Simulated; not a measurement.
**HfSi (model cell, started as NiAs type): phonon inputs changed**

Aim: a phonon run on HfSi (model cell, started as NiAs type) at the usual settings, then tests of other inputs against it.

Calculated with an electronic-structure code; DFT PBE, scalar-relativistic, plane waves, PAW.

The structure was built from a prototype and need not be the compound's stable phase.

**1. Set-up**

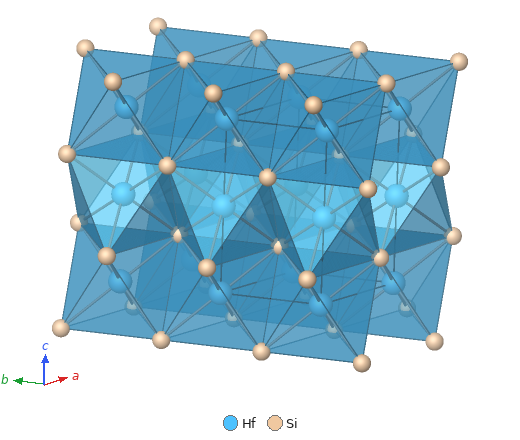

The starting structure, seen from a free direction (hafnium blue, silicon light orange). 1×2×1 cells are drawn. Some periodic images of atoms are drawn too.

**2. Linear response at the zone centre**

The cell comes from relaxations at this level that are not shown. The zone centre comes first: it holds the modes that light can see, as far as symmetry allows. No field response is asked, since the mesh shows no gap.

Input file input.yaml:

```yaml
crystal:
  lattice:
    - [3.7389488767, 2.958e-06, 0.0]
    - [-1.869477, 3.2380232317, 0.0]
    - [0.0, 0.0, 6.6494241511]
  atoms:
    - { symbol: Hf, position: [0.0, 0.0, 0.0] }
    - { symbol: Hf, position: [0.0, 0.0, 0.5] }
    - { symbol: Si, position: [0.3333333333, 0.6666666667, 0.25] }
    - { symbol: Si, position: [0.6666666667, 0.3333333333, 0.75] }
kpoints:
  mp_grid: { grid: [12, 12, 6] }
hamiltonian:
  xc: pbe
scf:
  occupations: { method: methfessel_paxton, width: 0.15 }
output:
  eigenvalues: true
phonons:
  method: dfpt
```

Launch:

```sh
dft run input.yaml --threads 4 --pin off --max-ram 7168MiB --backend cpu --events-out ev --progress --plain --runs-dir out
```

Numbers of over 12 decimals in the logs are rounded to 6 here.

Log:

```text
Engine: dft, aarch64-unknown-linux-gnu
Pseudopotentials: kind: paw
Pseudopotential: Hf, paw, valence charge 26, recommended cutoff 420 eV (normal), Hf.paw
Pseudopotential: Si, paw, valence charge 4, recommended cutoff 420 eV (normal), Si.paw
Functional definition: PBE
  parameter kappa = 0.804
  parameter beta = 0.066725
  exchange = pbe_x(kappa = kappa, mu = beta*pi^2/3)
  correlation = pbe_c(beta = beta)
Crystal: 4 atoms, lattice volume = 80.503 Å³
Basis set: ecut = 420 eV, 1583 PW (Γ), exchange–correlation on 50×50×96 points (8 copies of the dense FFT grid, shifted against one another)
Bands: 36, of which v1, the nominal top of the filled ones, is band 30 counted from 1 (29 counted from 0)
Symmetry: 24 space group operations
k-points: 242 of 864 (irreducible under 2 space group operations, time reversal used)
Non-local potential: Hf, projectors of the file, l = 0: 3, l = 1: 2, l = 2: 2, l = 3: 3
Non-local potential: Si, projectors of the file, l = 0: 2, l = 1: 2, l = 2: 2
PAW form: soft (Blöchl's): semilocal exchange-correlation on the pseudo side does not see the compensation charge
PAW one-centre angular grid: Hf, 590 points (default); XC on 64 Gauss nodes
PAW one-centre angular grid: Si, 110 points (default); XC on 64 Gauss nodes
Initial density: superposition of atomic densities (neutral atoms: chi_scale 0, normalization atom), corrected by the library's trained network
Initial wavefunctions: pseudopotential atomic-orbital guess
Functional: x = pbe(κ = 0.804, μ = 0.219515), c = pbe(β = 0.066725)
SCF iter   1: F=—  HF=-32716.104755 eV  |F-HF|=—  |Δ(HF+E_count)|=         —  Δρ=3.26e-3  dr2=1.08e-2  ethr=1.77e-3  ⟨swp⟩=5.2  Hψ=31006  notcnv=0
preconditioner: auto → Kerker (q_TF=auto, 2.598 Å⁻¹)  [metal: Δε(μ)=0.034 eV  Ē_g=15.846 eV  σ=0.150 eV  W_gap=0.19  n_scr=22 (ndim 8)  ℏωp=31.0 eV  f_vac=0.000  D(μ)=1.02/eV (n_scr^D=2)]
SCF iter   2: F=—  HF=-32716.104079 eV  |F-HF|=—  |Δ(HF+E_count)|=   6.77e-4  S|Δr|=    0.00e0  Δρ=2.13e-3  dr2=4.96e-3  ethr=1.79e-5  ⟨swp⟩=2.0  Hψ=11592  notcnv=0
SCF iter   3: F=—  HF=-32716.103034 eV  |F-HF|=—  |Δ(HF+E_count)|=   1.04e-3  S|Δr|=    0.00e0  Δρ=3.16e-4  dr2=1.03e-4  ethr=8.27e-6  ⟨swp⟩=2.0  Hψ=10428  notcnv=0
SCF iter   4: F=—  HF=-32716.103038 eV  |F-HF|=—  |Δ(HF+E_count)|=   3.03e-6  S|Δr|=    0.00e0  Δρ=1.58e-4  dr2=2.12e-5  ethr=1.72e-7  ⟨swp⟩=2.0  Hψ=14452  notcnv=0
SCF iter   5: F=—  HF=-32716.103031 eV  |F-HF|=—  |Δ(HF+E_count)|=   7.02e-6  S|Δr|=    0.00e0  Δρ=7.36e-5  dr2=3.69e-6  ethr=3.54e-8  ⟨swp⟩=2.0  Hψ=15785  notcnv=0
SCF iter   6: F=—  HF=-32716.103030 eV  |F-HF|=—  |Δ(HF+E_count)|=   2.80e-7  S|Δr|=    0.00e0  Δρ=2.41e-5  dr2=3.72e-7  ethr=6.15e-9  ⟨swp⟩=2.0  Hψ=13751  notcnv=0
SCF iter   7: F=—  HF=-32716.103030 eV  |F-HF|=—  |Δ(HF+E_count)|=   1.71e-7  S|Δr|=    0.00e0  Δρ=5.76e-6  dr2=2.03e-8  ethr=6.20e-10  ⟨swp⟩=2.0  Hψ=15776  notcnv=0
SCF iter   8: F=—  HF=-32716.103030 eV  |F-HF|=—  |Δ(HF+E_count)|=   8.59e-9  S|Δr|=    0.00e0  Δρ=1.21e-6  dr2=8.01e-10  ethr=3.38e-11  ⟨swp⟩=2.0  Hψ=13858  notcnv=0
SCF iter   9: F=—  HF=-32716.103030 eV  |F-HF|=—  |Δ(HF+E_count)|=  3.64e-11  S|Δr|=    0.00e0  Δρ=2.34e-7  dr2=3.46e-11  ethr=1.33e-12  ⟨swp⟩=2.0  Hψ=15786  notcnv=0
SCF iter  10: F=-32716.103030 eV  HF=-32716.103030 eV  |F-HF|=3.64e-12  |Δ(HF+E_count)|=  7.28e-12  S|Δr|=    0.00e0  Δρ=4.00e-8  dr2=1.00e-12  ethr=1.00e-12  ⟨swp⟩=7.8  Hψ=42007  notcnv=0
SCF 1 converged in 10 iterations: F = -32716.103030 eV  dr2 = 1.00e-12
  greatest PAW one-centre occupation: 0.998 electrons in one spin orbital (limit 2), on the Hf atom at site 1 (counted from 0), in its partial waves of l = 0
DFPT response loops at Γ: preconditioner auto → Kerker (q_TF=auto, 2.598 Å⁻¹) (partly filled bands, converged f_vac=0.000); β = 1.00, the filter's whole step (`scf.mixing.beta` (0.50) is not read by the response loops under this deck's `scf.mixing.preconditioner`; to damp them name `kerker` or `kerker_dos`, under which they read `scf.mixing.beta`, and type it under 1.00, their step now; both keys bind the ground state too); Broyden in place of MSR1
SCF converged after 10 iterations
Stability not checked: this state was not tested for a lower state beside it, because cold or Methfessel-Paxton smearing, or corrected tetrahedra, fill the levels in a way that the test cannot read (fill_not_monotonic; see scf.lower_state_search)
Free energy (F): -32716.103030 eV
Harris-Foulkes:  -32716.103030 eV  (|F-HF|=3.64e-12)
Internal energy: -32716.105809 eV  (E = F + TS)
E sigma→0 (E₀):  -32716.103725 eV
Entropy (-TS):   0.002778 eV (0.695 meV/atom)
Fermi energy:    14.107818 eV
Step filling:    the computed levels leave a gap of 0.0045 eV = 0.0 smearing widths at the electron count; against every level under it full and every level over it empty, smearing changes F+E_penalty+E_count by +0.181 meV and its σ→0 estimate by -0.514 meV
--- Per-component energies (eV) ---
  E_band       = -160.036072
  E_kinetic    = 924.526873
  E_local      = -12523.567075  (includes V_loc(G=0)·N_el)
  E_nonlocal   = -2436.245517
  E_hartree    = 5828.199807
  E_xc         = -709.907896
  E_vxc        = -625.202560  (∫ρ·V_xc dr)
  E_paw        = -14879.307767  (= ΣΔE_a)
  E_vpaw       = 2844.052644  (= ΣTr[D̂ρ^β])
  E_aug_tail   = 0.000010  (compensation charges beyond the density's cutoff)
  E_ewald      = -8919.804244
  E_smearing   = 0.002778  (= −TS)
  E_closure    = 0.000000  (closes the sum)
  Σ components = -32716.103030   (vs F -32716.103030, Δ=0.00e0)
--- Band table (eV; the first three rows and the last of 242) ---
  k-point 0: bands = [... 26 lower, 12.5923, 12.8967, 14.8161, 14.8161, 14.8987, 14.8987, 15.8459, 16.8141, ... 2 higher]
  k-point 1: bands = [... 26 lower, 12.6840, 12.7789, 14.5108, 14.5108, 14.9965, 14.9965, 15.7398, 16.7666, ... 2 higher]
  k-point 2: bands = [... 26 lower, 12.9533, 12.9533, 13.9333, 13.9333, 15.2846, 15.2846, 15.7917, 16.3023, ... 2 higher]
  k-point 241: bands = [... 26 lower, 11.9248, 11.9248, 12.4972, 12.4972, 14.6886, 14.6886, 16.8215, 16.8215, ... 2 higher]
--- Phonons (Γ-DFPT): 4 representative perturbations + reference, on 242 of 864 k-points (Σ response iterations 16) ---
  k mesh reduced under 2 symmetry operations, with k and −k counted as one. Each operation leaves every solved perturbation unchanged. A smaller set is not used because it would not reduce the number of displacements times k-points to solve
  ASR residual: 4.187e-5 → 0.000e0 eV/Å²; symmetrization residual: 1.052e-4 eV/Å²
  ASR residual per site (eV/Å²): 4.19e-5 4.19e-5 1.45e-5 1.45e-5
  Γ frequencies (cm⁻¹): 0.00 0.00 0.00 106.76 106.76 150.60 257.75 257.75 263.32 263.32 340.37 352.18
  non-analytic LO–TO correction: not included (Born effective charges unavailable; polar crystals: no LO–TO splitting at Γ)
```

Wall time 2.1 min (4 threads of Arm Neoverse V1, shared host); peak memory 2.3 GiB.

This step gave:

```yaml
volume_per_atom: 20.13 Å³
gap_on_the_k_mesh: 0 eV
sum_rule_residual_before_enforcement: 4.19e-5 eV/Å²
point_group: 6/mmm
highest_optical_mode_at_the_zone_centre_no_lo_to_term: 352.2 cm⁻¹
lowest_optical_zone_centre_mode: 106.8 cm⁻¹
```

Patterns of degenerate modes are one choice out of their space. Modes at Γ, with each element's share of the kinetic energy:

| mode | frequency (cm⁻¹) | symmetry | Hf % | Si % |
| --- | --- | --- | --- | --- |
| 1 | 0.0 | acoustic | 86 | 14 |
| 2 | 0.0 | acoustic | 86 | 14 |
| 3 | 0.0 | acoustic | 86 | 14 |
| 4 | 106.8 | E2u | 100 | 0 |
| 5 | 106.8 | E2u | 100 | 0 |
| 6 | 150.6 | B2u | 100 | 0 |
| 7 | 257.8 | E1u | 14 | 86 |
| 8 | 257.8 | E1u | 14 | 86 |
| 9 | 263.3 | E2g | 0 | 100 |
| 10 | 263.3 | E2g | 0 | 100 |
| 11 | 340.4 | A2u | 14 | 86 |
| 12 | 352.2 | B1g | 0 | 100 |

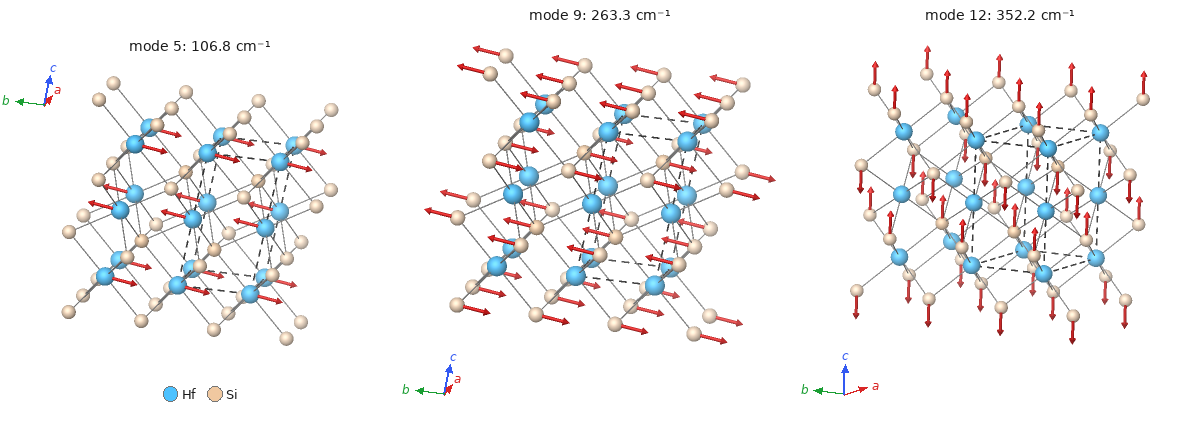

Displacement patterns of modes 5, 9 and 12 at Γ; arrows are exaggerated. 1×2×1 cells are drawn. Some periodic images of atoms are drawn too.

Before it was imposed, the acoustic sum rule was missed by 4.2e-5 eV/Å². Small misses are needed for a sound result but don't prove that mesh and cutoff are converged. The lowest optical mode is real, 107 cm⁻¹.

**3. The dispersion**

The mesh has a single point along some directions, so zone-edge points there are not solved. Linear response on a 2×2×1 q mesh gives force constants as far as a supercell of that size would.

input.yaml, as its differences from that of step 2:

```diff
@@ -20 +20,9 @@
   method: dfpt
+  qmesh: [2, 2, 1]
+  temperatures: { t_max: 1000, t_step: 50 }
+  qpath:
+    path:
+      - [[0.0, 0.0, 0.0], [0.5, 0.0, 0.0], [0.33333333, 0.33333333, 0.0], [0.0, 0.0, 0.0], [0.0, 0.0, 0.5], [0.5, 0.0, 0.5], [0.33333333, 0.33333333, 0.5], [0.0, 0.0, 0.5]]
+      - [[0.5, 0.0, 0.5], [0.5, 0.0, 0.0]]
+      - [[0.33333333, 0.33333333, 0.5], [0.33333333, 0.33333333, 0.0]]
+    npoints: 10
```

Log:

```text
[...]
Crystal: 4 atoms, lattice volume = 80.503 Å³
Basis set: ecut = 420 eV, 1583 PW (Γ), exchange–correlation on 50×50×96 points (8 copies of the dense FFT grid, shifted against one another)
Bands: 36, of which v1, the nominal top of the filled ones, is band 30 counted from 1 (29 counted from 0)
Symmetry: 24 space group operations
k-points: 76 of 864
[...]
SCF iter   1: F=—  HF=-32716.104759 eV  |F-HF|=—  |Δ(HF+E_count)|=         —  Δρ=3.26e-3  dr2=1.08e-2  ethr=1.77e-3  ⟨swp⟩=5.2  Hψ=9716  notcnv=0
[...]
SCF iter  10: F=-32716.103030 eV  HF=-32716.103030 eV  |F-HF|=1.09e-11  |Δ(HF+E_count)|=  2.55e-11  S|Δr|=    0.00e0  Δρ=4.10e-8  dr2=1.09e-12  ethr=1.00e-12  ⟨swp⟩=7.9  Hψ=13267  notcnv=0
SCF 1 converged in 10 iterations: F = -32716.103030 eV  dr2 = 1.09e-12
[...]
phonons: the bands overlap, so this run is a metal and interpolates without the dipole-dipole term. If the crystal is really an insulator or semiconductor, its LO-TO splitting is missing
NSCF: frozen V_eff on 76 k-points
[...]
DFPT response loops at q = (0, 0, 0) (fractional): preconditioner auto → Kerker (q_TF=auto, 2.598 Å⁻¹) (partly filled bands, converged f_vac=0.000); β = 1.00, the filter's whole step (`scf.mixing.beta` (0.50) is not read by the response loops under this deck's `scf.mixing.preconditioner`; to damp them name `kerker` or `kerker_dos`, under which they read `scf.mixing.beta`, and type it under 1.00, their step now; both keys bind the ground state too); Broyden in place of MSR1
[...]
SCF converged after 10 iterations
[...]
Free energy (F): -32716.103030 eV
[...]
Internal energy: -32716.105809 eV  (E = F + TS)
E sigma→0 (E₀):  -32716.103725 eV
Entropy (-TS):   0.002778 eV (0.695 meV/atom)
Fermi energy:    14.107818 eV
[...]
--- Band table (eV; the first three rows and the last of 76) ---
  k-point 0: bands = [... 26 lower, 12.5923, 12.8967, 14.8161, 14.8161, 14.8987, 14.8987, 15.8459, 16.8141, ... 2 higher]
  k-point 1: bands = [... 26 lower, 12.6840, 12.7789, 14.5108, 14.5108, 14.9965, 14.9965, 15.7398, 16.7666, ... 2 higher]
  k-point 2: bands = [... 26 lower, 12.9533, 12.9533, 13.9333, 13.9333, 15.2846, 15.2846, 15.7917, 16.3023, ... 2 higher]
  k-point 75: bands = [... 26 lower, 11.1981, 11.1981, 12.2556, 12.2556, 14.9629, 14.9629, 16.6432, 16.6432, ... 2 higher]
--- Phonons (Γ-DFPT): 4 representative perturbations + reference (Σ response iterations 13) ---
  ASR residual: 6.587e-6 → 0.000e0 eV/Å²; symmetrization residual: 1.395e-6 eV/Å²
  ASR residual per site (eV/Å²): 2.22e-6 2.22e-6 6.59e-6 6.59e-6
[...]
--- Phonons (arbitrary-q DFPT): 2 irreducible q on the 2×2×1 mesh ---
  q = [0.0000, 0.0000, 0.0000] (star 1, of the zone-centre solve; hermiticity 1.24e-7, symmetrization 5.53e-8): -0.00 -0.00 0.00 106.76 106.76 150.60 257.75 257.75 263.32 263.32 340.37 352.18
  q = [0.0000, -0.5000, 0.0000] (star 3, 6 solved perturbations in 1878 linear systems a pass and spin channel, the states on 436 of 864 k-point pairs; hermiticity 4.39e-7, symmetrization 6.78e-8): 73.20 93.74 94.54 104.65 120.28 139.83 279.04 280.62 299.66 305.46 316.96 350.47
  sum rule: each row above includes the acoustic sum rule's correction from the zone centre's row sums; it moved no ω² by more than (0.25 cm⁻¹)²
  mesh force constants: q→R imaginary residual 1.74e-17; ASR residual 6.587e-6 → 0.000e0 eV/Å²; symmetrization residual 7.994e-15 eV/Å²
  interpolated dispersion: 93 rows × 12 modes
  density of states and harmonic sums: on the 20×20×10 q-mesh, interpolated from the force constants of a 2×2×1 supercell (no non-analytic term)
  largest difference from the sums on the solved wave vectors: F 1.60e-1 eV, S 2.25e-4 and C_V 6.46e-5 eV/K
  zero-point energy: 0.149244 eV/cell   skipped modes (ω ≤ 0): 3   left out of the sums: 6.25e-5 of the cell's modes: C_V's classical limit lies that fraction below 3 k_B per atom; for a crystal, a wire or a layer, F and S can be off by more, and a phonons.interpolated_qmesh denser along its periods is the remedy for the sampling
```

The job ended after 5.1 min (4 threads; peak memory 3.1 GiB).

Numbers from this step:

* sum-rule residual before enforcement: 6.59e-6 eV/Å²
* lowest mode on the q mesh (acoustic modes at Γ apart): 73.2 cm⁻¹
* highest frequency at a solved wavevector (no LO-TO term at Γ): 352.2 cm⁻¹

Frequencies (cm⁻¹) solved at each irreducible wavevector; negative means imaginary. Frequencies by wavevector, by row:

| q in reciprocal lattice units | star | mode 1 | mode 2 | mode 3 | mode 4 | mode 10 | mode 11 | mode 12 |
| --- | --- | --- | --- | --- | --- | --- | --- | --- |
| 0 0 0 | 1 | 0 | 0 | 0 | 106.8 | 263.3 | 340.4 | 352.2 |
| 0 -0.5 0 | 3 | 73.2 | 93.7 | 94.5 | 104.7 | 305.5 | 317 | 350.5 |

Symmetry leaves 2 wavevectors to solve. The lowest mode among them, the acoustic zeros apart, lies at q = (0, -0.5, 0) and is real, 73.2 cm⁻¹.

**4. Test: a path without a q mesh**

The change under test: a path without a q mesh. Against the base run the input also has a cap on SCF iterations.

input.yaml, the sections that differ from step 3:

```yaml
scf:
  occupations: { method: methfessel_paxton, width: 0.15 }
  max_iter: 100
phonons:
  method: dfpt
  qpath: { path: [[0, 0, 0], [0.5, 0, 0]], npoints: 10 }
# crystal, kpoints, hamiltonian, output: as in step 3
```

Log:

```text
Error: invalid value for `phonons.qpath`: set with method: dfpt but no qmesh — the dispersion is interpolated from the force constants that qmesh's solves give; without qmesh the run has at most the zone centre's force constants, and it interpolates nothing from them; set qmesh ([4, 4, 4], say), the mesh of wave vectors that is solved, alongside qpath
```

Elapsed: 0.01 s, on 4 threads; peak memory 0.16 GiB.

The program refused the input before any cycle.

The program's message: “Error: invalid value for `phonons.qpath`: set with method: dfpt but no qmesh — the dispersion is interpolated from the force constants that qmesh's solves give; without qmesh the run has at most the z …”

The fault put into the input: a path without a q mesh.

**5. Test: Fermi-Dirac smearing 0.25 eV**

The change under test: Fermi-Dirac smearing 0.25 eV. Smearing changes how the states near the Fermi level or the gap screen a displacement.

input.yaml, the sections that differ from step 4:

```yaml
scf:
  occupations: { method: fermi_dirac, width: 0.25 }
phonons:
  method: dfpt
  qmesh: [2, 2, 1]
  temperatures: { t_max: 1000, t_step: 50 }
  qpath:
    path:
      - [[0.0, 0.0, 0.0], [0.5, 0.0, 0.0], [0.33333333, 0.33333333, 0.0], [0.0, 0.0, 0.0], [0.0, 0.0, 0.5], [0.5, 0.0, 0.5], [0.33333333, 0.33333333, 0.5], [0.0, 0.0, 0.5]]
      - [[0.5, 0.0, 0.5], [0.5, 0.0, 0.0]]
      - [[0.33333333, 0.33333333, 0.5], [0.33333333, 0.33333333, 0.0]]
    npoints: 10
# crystal, kpoints, hamiltonian, output: as in step 4
```

Log:

```text
band count auto-derived: 38 (N_el = 60.0; filled up to band 30; 36 by the electrons, moments and atoms)
Engine: dft, aarch64-unknown-linux-gnu
Pseudopotentials: kind: paw
Pseudopotential: Hf, paw, valence charge 26, recommended cutoff 420 eV (normal), Hf.paw
Pseudopotential: Si, paw, valence charge 4, recommended cutoff 420 eV (normal), Si.paw
Functional definition: PBE
  parameter kappa = 0.804
  parameter beta = 0.066725
  exchange = pbe_x(kappa = kappa, mu = beta*pi^2/3)
  correlation = pbe_c(beta = beta)
Crystal: 4 atoms, lattice volume = 80.503 Å³
Basis set: ecut = 420 eV, 1583 PW (Γ), exchange–correlation on 50×50×96 points (8 copies of the dense FFT grid, shifted against one another)
Bands: 38, of which v1, the nominal top of the filled ones, is band 30 counted from 1 (29 counted from 0)
Symmetry: 24 space group operations
k-points: 76 of 864
Non-local potential: Hf, projectors of the file, l = 0: 3, l = 1: 2, l = 2: 2, l = 3: 3
Non-local potential: Si, projectors of the file, l = 0: 2, l = 1: 2, l = 2: 2
PAW form: soft (Blöchl's): semilocal exchange-correlation on the pseudo side does not see the compensation charge
PAW one-centre angular grid: Hf, 590 points (default); XC on 64 Gauss nodes
PAW one-centre angular grid: Si, 110 points (default); XC on 64 Gauss nodes
Initial density: superposition of atomic densities (neutral atoms: chi_scale 0, normalization atom), corrected by the library's trained network
Initial wavefunctions: pseudopotential atomic-orbital guess
Functional: x = pbe(κ = 0.804, μ = 0.219515), c = pbe(β = 0.066725)
SCF iter   1: F=—  HF=-32716.265563 eV  |F-HF|=—  |Δ(HF+E_count)|=         —  Δρ=2.20e-3  dr2=4.55e-3  ethr=1.77e-3  ⟨swp⟩=5.1  Hψ=9931  notcnv=0
preconditioner: auto → Kerker (q_TF=auto, 2.598 Å⁻¹)  [metal: Δε(μ)=0.121 eV  Ē_g=16.484 eV  σ=0.250 eV  W_gap=0.12  n_scr=22 (ndim 8)  ℏωp=31.0 eV  f_vac=0.000  D(μ)=1.72/eV (n_scr^D=10)]
SCF iter   2: F=—  HF=-32716.265831 eV  |F-HF|=—  |Δ(HF+E_count)|=   2.67e-4  Δρ=1.45e-3  dr2=2.19e-3  ethr=7.58e-6  ⟨swp⟩=2.0  Hψ=4038  notcnv=0
SCF iter   3: F=—  HF=-32716.265524 eV  |F-HF|=—  |Δ(HF+E_count)|=   3.06e-4  Δρ=2.83e-4  dr2=5.74e-5  ethr=3.65e-6  ⟨swp⟩=2.0  Hψ=4837  notcnv=0
SCF iter   4: F=—  HF=-32716.265497 eV  |F-HF|=—  |Δ(HF+E_count)|=   2.73e-5  Δρ=1.46e-4  dr2=1.47e-5  ethr=9.57e-8  ⟨swp⟩=2.0  Hψ=5118  notcnv=0
SCF iter   5: F=—  HF=-32716.265494 eV  |F-HF|=—  |Δ(HF+E_count)|=   3.27e-6  Δρ=7.43e-5  dr2=4.34e-6  ethr=2.46e-8  ⟨swp⟩=2.1  Hψ=4523  notcnv=0
SCF iter   6: F=—  HF=-32716.265491 eV  |F-HF|=—  |Δ(HF+E_count)|=   2.54e-6  Δρ=1.82e-5  dr2=2.79e-7  ethr=7.23e-9  ⟨swp⟩=3.0  Hψ=5527  notcnv=0
SCF iter   7: F=—  HF=-32716.265491 eV  |F-HF|=—  |Δ(HF+E_count)|=   6.71e-8  Δρ=2.84e-6  dr2=7.30e-9  ethr=4.66e-10  ⟨swp⟩=2.0  Hψ=3526  notcnv=0
SCF iter   8: F=—  HF=-32716.265491 eV  |F-HF|=—  |Δ(HF+E_count)|=   1.23e-9  Δρ=6.75e-7  dr2=4.24e-10  ethr=1.22e-11  ⟨swp⟩=2.0  Hψ=5061  notcnv=0
SCF iter   9: F=—  HF=-32716.265491 eV  |F-HF|=—  |Δ(HF+E_count)|=  2.18e-10  Δρ=2.57e-7  dr2=9.25e-11  ethr=1.00e-12  ⟨swp⟩=2.8  Hψ=6148  notcnv=0
SCF iter  10: F=-32716.265491 eV  HF=-32716.265491 eV  |F-HF|=7.28e-12  |Δ(HF+E_count)|=  7.28e-12  Δρ=6.26e-8  dr2=4.62e-12  ethr=1.00e-12  ⟨swp⟩=4.8  Hψ=13377  notcnv=0
SCF 1 converged in 10 iterations: F = -32716.265491 eV  dr2 = 4.62e-12
[...]
phonons: the bands overlap, so this run is a metal and interpolates without the dipole-dipole term. If the crystal is really an insulator or semiconductor, its LO-TO splitting is missing
NSCF: frozen V_eff on 76 k-points
NSCF: frozen V_eff on 436 k-points
DFPT response loops at q = (0, 0, 0) (fractional): preconditioner auto → Kerker (q_TF=auto, 2.598 Å⁻¹) (partly filled bands, converged f_vac=0.000); β = 1.00, the filter's whole step (`scf.mixing.beta` (0.50) is not read by the response loops under this deck's `scf.mixing.preconditioner`; to damp them name `kerker` or `kerker_dos`, under which they read `scf.mixing.beta`, and type it under 1.00, their step now; both keys bind the ground state too); Broyden in place of MSR1
```

It took 78 s on 4 threads; peak memory 2.7 GiB.

The run was cut off at the time limit after its SCF cycle had converged; no result of it is taken.

The program's message: “Warning: RAYON”

[end of part 1 of 2]

[Logs are printed without paths, hosts, clocks, repeated set-up lines and the standing remarks that a program may print on its own settings, such as how far it seeks lower states.]

[Hosts, paths, dates, database ids (printed as entryN), source tags and the programs' standing remarks are cut or masked in the printed files.]
